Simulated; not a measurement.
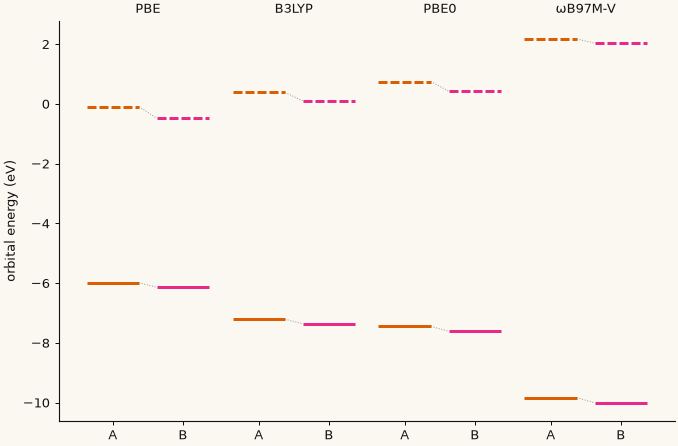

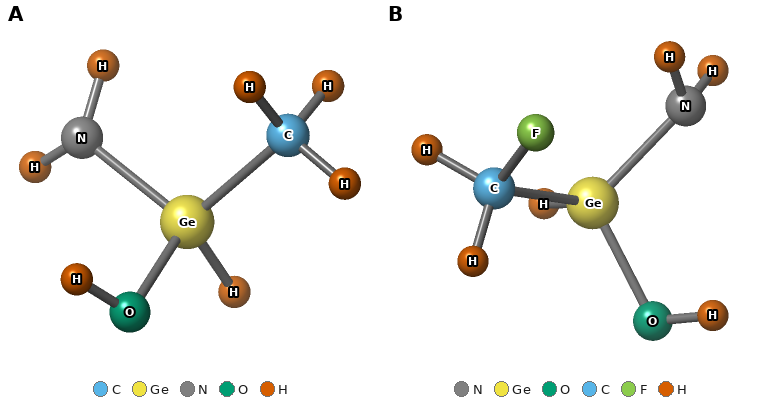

One change: A, CH₇GeNO (SMILES [CH3][Ge@H]([NH2])[OH]), becomes B, CH₆FGeNO (SMILES [NH2][Ge@@H]([OH])[CH2]F). H on C is replaced by F. HOMO (solid) and LUMO (dashed) computed in def2-TZVPP at PBE0-D4/def2-TZVP geometries, both minima by their frequencies, gas phase. Empty levels above zero depend strongly on the basis.

Question: What does the change do to HOMO and LUMO?

Answer: PBE: the HOMO falls by 0.15 eV, the LUMO falls by 0.39 eV, and the separation goes from 5.90 to 5.66 eV. B3LYP: the HOMO falls by 0.15 eV, the LUMO falls by 0.28 eV, and the separation goes from 7.59 to 7.46 eV. PBE0: the HOMO falls by 0.16 eV, the LUMO falls by 0.32 eV, and the separation goes from 8.20 to 8.04 eV. ωB97M-V: the HOMO falls by 0.17 eV, the LUMO falls by 0.14 eV, and the separation goes from 12.01 to 12.04 eV.

Question: Do the functionals agree on the effect?

Answer: They agree on the direction for both levels; the HOMO shift lies between −0.17 and −0.15 eV and the LUMO shift between −0.39 and −0.14 eV, while the separations themselves differ by up to 6.4 eV between functionals.

Caveats: one conformer of each flexible molecule.
